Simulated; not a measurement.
## Geometry relaxation of WH8O2 (part 2 of 2)

The same run, continued: WH8O2; RKS PBE-D4/def2-SVP. The input holds or restrains some coordinates. It belongs to a series of runs on one base structure; here: pulled along the bonds that form and break, towards end B.

Geometry of the input (Å):
```
W  0.0000  0.0000  0.0000
O  0.0000  0.0000  2.2900
H  -0.9095  -0.2814  2.6271
O  1.9400  0.0000  0.0000
H  2.2771  -0.9519  -0.0197
H  0.0000  1.7200  0.0000
H  -1.7200  0.0000  0.0000
H  0.0000  -1.7200  0.0000
H  0.0000  0.0000  -1.7200
H  1.3275  1.3829  0.6370
H  1.0111  1.0533  1.6250
```

Output, continued:
```
Atom 7 at    -0.976397    -1.201718    -0.116649 Å, force    -0.000837    -0.003099    -0.016591 eV/Å
Atom 8 at     0.072826     0.184404    -2.185895 Å, force    -0.001148    -0.011871     0.009246 eV/Å
Atom 9 at     0.447674     1.369379     0.499659 Å, force    -0.111790    -0.295280    -0.328905 eV/Å
Atom 10 at     0.458511     0.667069     2.225900 Å, force     0.229419    -0.468606     0.246012 eV/Å
Dipole moment:     0.034008    -0.143629     0.372284 e Å
```

Trajectory as extended XYZ (Å, eV, eV/Å), 10 of the 25 frames kept, from step=1 to step=25:
```
11
Properties=species:S:1:pos:R:3:forces:R:3 step=1 energy=-6036.26504
W     0.0000    0.0000    0.0000    4.5637   2.4845   6.5051
O     0.0000    0.0000    2.2900   -1.7668  -0.7483  -1.7676
H    -0.9095   -0.2814    2.6271    1.1510   0.4912  -0.1939
O     1.9400    0.0000    0.0000    1.7663  -4.5026  -1.0480
H     2.2771   -0.9519   -0.0197    0.3770   0.9429  -0.6912
H     0.0000    1.7200    0.0000   -1.2393   2.0163  -1.7167
H    -1.7200    0.0000    0.0000   -0.9241  -0.5441   0.0729
H     0.0000   -1.7200    0.0000   -0.8505  -1.2882  -1.2261
H     0.0000    0.0000   -1.7200   -0.4236   0.0286  -0.1789
H     1.3275    1.3829    0.6370   -2.0771   0.4285   2.3631
H     1.0111    1.0533    1.6250   -0.5765   0.6910  -2.1185
11
Properties=species:S:1:pos:R:3:forces:R:3 step=4 energy=-6038.28729
W     0.1575    0.1492   -0.3334    0.6986   0.4679   2.9480
O     0.1569    0.1298    2.6188   -0.2762  -0.8459  -0.0149
H    -0.8236   -0.2035    2.5802    2.3664   1.7499  -0.9664
O     2.0307   -0.0962   -0.0192    1.2595  -1.2938  -0.1961
H     2.3201   -1.0122   -0.0295    0.5977  -1.3217  -0.0804
H    -0.0910    1.7906    0.0053   -1.7884   0.5973   0.4224
H    -1.6849   -0.0072    0.0311    1.2603   0.0540   0.5167
H    -0.0310   -1.6924    0.0357   -0.2950   1.3861   0.6132
H     0.0006    0.0006   -1.8621    0.0738  -0.0154  -3.8314
H     1.2053    1.3736    0.3866   -1.8403  -0.0902  -0.0656
H     0.6856    0.7704    2.0258   -2.0563  -0.6882   0.6545
11
Properties=species:S:1:pos:R:3:forces:R:3 step=6 energy=-6040.91466
W     0.2360    0.1733   -0.4328    0.2555   0.4547   0.8647
O     0.2190    0.0755    2.7065   -0.4505  -0.2775  -0.5430
H    -0.7512   -0.0983    2.5279    1.1546   0.6630  -0.1342
O     2.1001   -0.2750   -0.0680   -0.1448  -0.2506  -0.3708
H     2.3410   -1.2155   -0.0397   -0.0244  -0.5565   0.0810
H    -0.4636    1.7002    0.0506   -0.5562  -0.7283  -0.1221
H    -1.4301   -0.0112    0.1458    0.5857  -0.0003   0.1831
H    -0.0741   -1.4229    0.1639    0.0207   0.6384   0.2066
H     0.1132    0.1022   -2.1241    0.2785   0.3069  -0.4876
H     1.0790    1.3856    0.4060   -0.4269  -0.0582  -0.1173
H     0.5568    0.7889    2.1033   -0.6922  -0.1917   0.4396
11
Properties=species:S:1:pos:R:3:forces:R:3 step=9 energy=-6041.41646
W     0.3256    0.1430   -0.4373   -0.3004   0.2391   0.7615
O     0.2399    0.1382    2.6871   -0.2829   0.5547  -0.7800
H    -0.7232    0.0523    2.4896    0.3303   0.0101   0.1186
O     2.1441   -0.4810   -0.2729    0.2353  -0.1707  -0.2749
H     2.2696   -1.4441   -0.1106   -0.0517   0.3328   0.1415
H    -0.7100    1.5168   -0.0969    0.2064  -0.1677   0.0479
H    -1.2250   -0.1394    0.2580   -0.0505   0.2037  -0.0534
H    -0.0167   -1.3904    0.1653    0.0184  -0.1009  -0.0983
H     0.1808    0.4219   -2.1374    0.1059  -0.0943   0.0629
H     1.0103    1.3412    0.5731   -0.1289  -0.2106  -0.2913
H     0.4308    1.0443    2.3214   -0.0820  -0.5962   0.3655
11
Properties=species:S:1:pos:R:3:forces:R:3 step=12 energy=-6041.48309
W     0.3040    0.1090   -0.4439    0.3236   0.0796   0.4997
O     0.2215    0.0943    2.6787   -0.0253   0.5408  -0.5756
H    -0.7398    0.1536    2.4781    0.2046  -0.0455   0.0570
O     2.1498   -0.4435   -0.3362   -0.0680  -0.0048  -0.1204
H     2.3240   -1.3568   -0.0331    0.0646  -0.0011   0.0907
H    -0.6979    1.4814   -0.1561   -0.0104   0.1001  -0.0700
H    -1.2469   -0.0643    0.2925    0.0150   0.0231   0.0602
H    -0.0659   -1.4493    0.0972   -0.0792  -0.0187   0.0226
H     0.1837    0.3945   -2.1389   -0.0280   0.0392   0.0340
H     0.9578    1.2901    0.6036   -0.2140  -0.1337  -0.2543
H     0.5358    0.9940    2.3977   -0.1830  -0.5790   0.2560
11
Properties=species:S:1:pos:R:3:forces:R:3 step=14 energy=-6041.56802
W     0.2967    0.0505   -0.4529    0.4982   0.0872   0.0187
O     0.2285   -0.0094    2.6787   -0.5914   1.4443  -0.8394
H    -0.7123    0.2415    2.3880    1.3873  -0.4108   0.3800
O     2.1549   -0.4462   -0.4189    0.0343  -1.0762   1.1832
H     2.4270   -1.1972    0.2133   -0.2633   1.2312  -0.9966
H    -0.6634    1.4901   -0.4180    0.1108  -0.1060  -0.1743
H    -1.2091    0.0312    0.4026    0.1914   0.1922   0.1954
H    -0.2031   -1.5048    0.0297   -0.2296   0.0483   0.0016
H     0.0898    0.4312   -2.1181   -0.0796   0.0137   0.1451
H     0.8019    1.2599    0.6549   -0.3326  -0.2336  -0.2364
H     0.7154    0.8560    2.4802   -0.7256  -1.1903   0.3228
11
Properties=species:S:1:pos:R:3:forces:R:3 step=17 energy=-6042.14130
W     0.2732   -0.0174   -0.4713   -0.3624   0.0243   0.2243
O     0.4241   -0.1678    2.6555    0.3909   0.4165  -0.3319
H    -0.4811   -0.0431    2.2980   -0.0637  -0.0616   0.0395
O     2.1062   -0.4461   -0.2907    0.0253  -0.1940   0.8212
H     2.4591   -0.7705    0.5792   -0.0286   0.3266  -0.5589
H    -0.4887    1.4899   -0.7810    0.2165  -0.0736   0.0124
H    -1.0734    0.2884    0.5411    0.1490   0.1131   0.0831
H    -0.6617   -1.4097   -0.0559    0.0534   0.1588  -0.1049
H     0.0184    0.3333   -2.1221    0.0172  -0.0079   0.0185
H     0.5362    1.2301    0.6598   -0.1395  -0.1755  -0.4563
H     0.8137    0.7158    2.4268   -0.2580  -0.5269   0.2531
11
Properties=species:S:1:pos:R:3:forces:R:3 step=20 energy=-6042.31330
W     0.2300   -0.0302   -0.5083   -0.2277   0.5254   0.7963
O     0.6797   -0.2393    2.5835   -1.1985   0.7635  -0.3663
H    -0.3001   -0.4452    2.6465    1.0705   0.0364  -0.0527
O     2.0074   -0.5152   -0.1675    0.2043  -0.0742   0.3201
H     2.3967   -0.5124    0.7386   -0.1051   0.0430  -0.2927
H    -0.2915    1.5348   -0.9626    0.0484  -0.0636  -0.0593
H    -1.0375    0.4492    0.5311    0.0032  -0.0658  -0.1013
H    -0.8785   -1.2937   -0.1112    0.0286   0.0633  -0.0329
H     0.0313    0.2395   -2.1800    0.0289  -0.0168  -0.0458
H     0.4731    1.2881    0.5476   -0.0143  -0.2983  -0.4069
H     0.6158    0.7274    2.3216    0.1616  -0.9129   0.2415
11
Properties=species:S:1:pos:R:3:forces:R:3 step=22 energy=-6042.36929
W     0.2036   -0.0075   -0.4731    0.1714   0.2887   0.4529
O     0.7548   -0.2481    2.5977   -0.2691   0.5129  -0.5276
H    -0.1404   -0.6432    2.6379    0.0870  -0.0430   0.0735
O     1.9623   -0.5276   -0.0760   -0.0553   0.0646  -0.0602
H     2.3740   -0.4244    0.8067   -0.0272  -0.0365   0.0407
H    -0.2355    1.5374   -1.0523    0.0314  -0.0099  -0.0082
H    -1.0857    0.5410    0.4979    0.0104  -0.0163   0.0257
H    -0.9640   -1.2041   -0.0693   -0.0225  -0.0291   0.0204
H     0.0580    0.1612   -2.1631   -0.0044   0.0207  -0.0153
H     0.4518    1.3666    0.5074   -0.0315  -0.3037  -0.2972
H     0.5471    0.6516    2.2257    0.1098  -0.4485   0.2955
11
Properties=species:S:1:pos:R:3:forces:R:3 step=25 energy=-6042.38581
W     0.1968    0.0040   -0.4933    0.1382   0.3154   0.5026
O     0.8182   -0.1955    2.5697   -0.3447   0.4576  -0.4056
H    -0.0012   -0.7028    2.7384    0.0832  -0.0133   0.0257
O     1.9366   -0.5292   -0.0553    0.0469  -0.0449  -0.1100
H     2.2858   -0.4776    0.8608   -0.0759   0.0309   0.0614
H    -0.2076    1.5562   -1.0814    0.0071   0.0107   0.0117
H    -1.1050    0.5287    0.4775    0.0295   0.0224   0.0043
H    -0.9764   -1.2017   -0.1166   -0.0008  -0.0031  -0.0166
H     0.0728    0.1844   -2.1859   -0.0011  -0.0119   0.0092
H     0.4477    1.3694    0.4997   -0.1118  -0.2953  -0.3289
H     0.4585    0.6671    2.2259    0.2294  -0.4686   0.2460
```

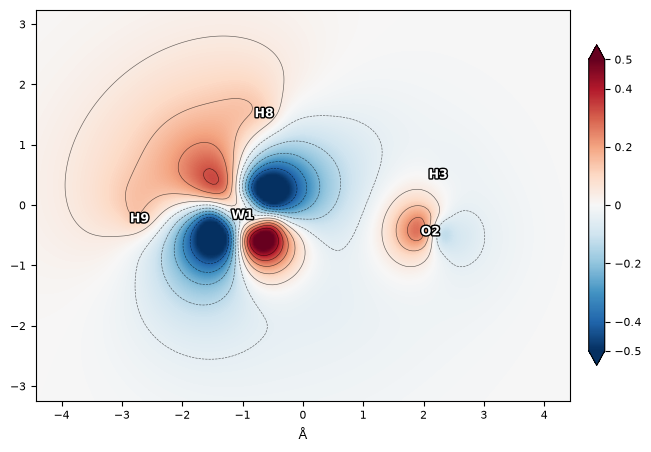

Fig. 1: One frontier orbital on the plane of atoms H8, W1 and H9 (values in Å⁻³ᐟ²; the overall sign is arbitrary). The LUMO, at −3.20 eV. By Hirshfeld shares it lies mainly on W1 (65 %).

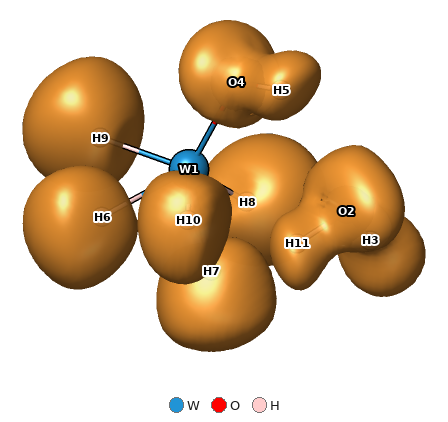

Fig. 2: Isosurface of the electron localisation function at 0.75 (orange), seen at a tilt. Core shells and regions of very low density are left out. Values along some short contacts: W–O (1.87 Å): the ELF peaks at about 0.85 in the valence shell of O, 0.5 Å from its nucleus, and drops to about 0.25 between the two atoms.

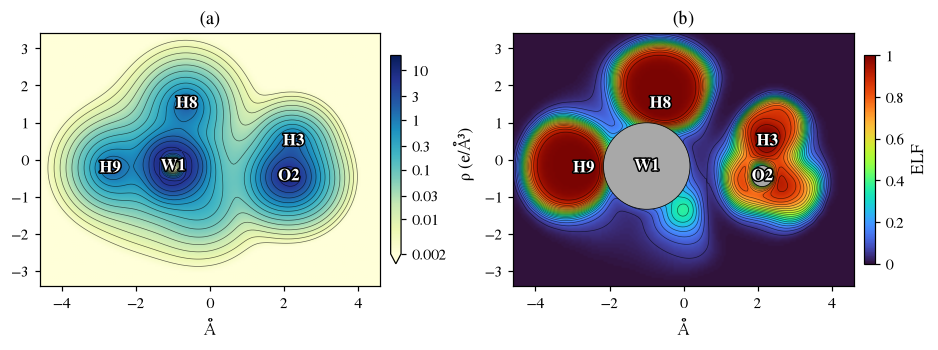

Fig. 3: (a) electron density; (b) ELF on the plane of atoms H8, W1 and H9. Grey discs, where drawn, cover atomic cores. O–H (0.98 Å): ρ at the midpoint is about 3.6 e/Å³, with its minimum of 2.3 e/Å³ about 0.8 Å from O; the ELF climbs to about 1 towards the hydrogen, as it does in any bond to H; a covalent bond by its length.

Results in brief:

```tsv
quantity	value
outcome	converged under the restraints of the input
total energy	−6042.3859 eV
mean-field energy	−6042.1863 eV
largest force (length of the vector) at the end, held atoms and coordinates included	0.702 eV/Å
hardware	2 threads of Arm Neoverse V1, 24 GiB of memory available, shared host
wall time	56 s (CPU time 1.8 min)
peak memory	0.14 GiB
```
